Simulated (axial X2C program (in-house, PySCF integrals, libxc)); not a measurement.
Relativistic diatomic calculation for RaBr

- system: RaBr, single determinant with Ω = 1/2. The distance is the PBE0 minimum at charge 0.
- method: expectation values, HF and Kohn-Sham, two-component X2C with atomic mean-field Coulomb and Gaunt terms, Ra dyall-cv3z, Br dyall-cv3z (cores contracted) (axial X2C program (in-house, PySCF integrals, libxc))

Input file:
```
{"zs": [88, 35], "q": 0, "bas": ["dyall-cv3z", "dyall-cv3z"], "r0": 3.15, "levels": ["PBE0", "HF", "PBE50", "LDA", "PBE"], "nst": 2}
```

The line is the task of a batch: nuclear charges, charge, bases, the levels to run, a first guess of the distance and further settings. This report covers the levels named above. The log is that of the reference distance, started from orbitals converged before.

Hardware: 1 thread of Arm Neoverse N1, 16 GiB of memory available, shared host.

The run was one of a batch that the task file lists, launched with:
```bash
python <driver script> task.json out
```

The program's output:
```
two-component X2C + atomic mean field  PBE0
basis functions 281  fitting functions 1514  grid points 5808
iter        total energy     max residual
   1     -27604.584276857     4.35e-06
   2     -27604.584276860     3.89e-06
   3     -27604.584276860     9.39e-07
converged
one-electron -38712.59830108  Coulomb 11122.39895090  exact exchange -133.06640239  xc functional -407.55165296  nuclear repulsion 553.24705011  atomic mean-field constant -27.01392145
```

Expectation values by level of theory:

| quantity | PBE0 | HF | PBE50 | LDA | PBE |
| --- | --- | --- | --- | --- | --- |
| effective field for an electron dipole moment (GV/cm) | −55.6 | −62.7 | −59.7 | −52.9 | −51.4 |
| field gradient at the first nucleus (a.u.) | −4.17 | −5.41 | −4.56 | −3.74 | −3.78 |
| field gradient at the second nucleus (a.u.) | 0.239 | −0.133 | 0.193 | 0.292 | 0.302 |
| A∥/gI, first nucleus (MHz) | 11600 | 10400 | 11700 | 11800 | 11200 |
| A∥/gI, second nucleus (MHz) | 92.2 | 77.3 | 88.1 | 114 | 96.7 |

Each column comes from one determinant, in a basis with contracted cores. The levels disagree widely: the field gradient at the second nucleus runs from −0.133 to 0.302 a.u. They may not all have settled in the same state, and these values aren't reliable properties of the molecule.

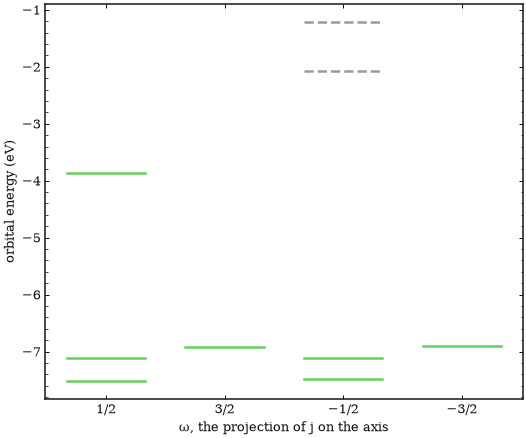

Fig. 1: Orbital energies (PBE0) near the frontier at 2.95 Å, filled (solid) and empty (dashed). The highest filled spinor (1/2; 81 % Ra s, 9 % Ra p) lies at −3.86 eV, the lowest empty one (−1/2; 84 % Ra s, 7 % Ra p) at −2.07 eV.

Results in brief:

| quantity | value |
| --- | --- |
| outcome | converged; the levels of theory disagree widely |
| wall time | 12 s |
| peak memory | 0.7 GiB |
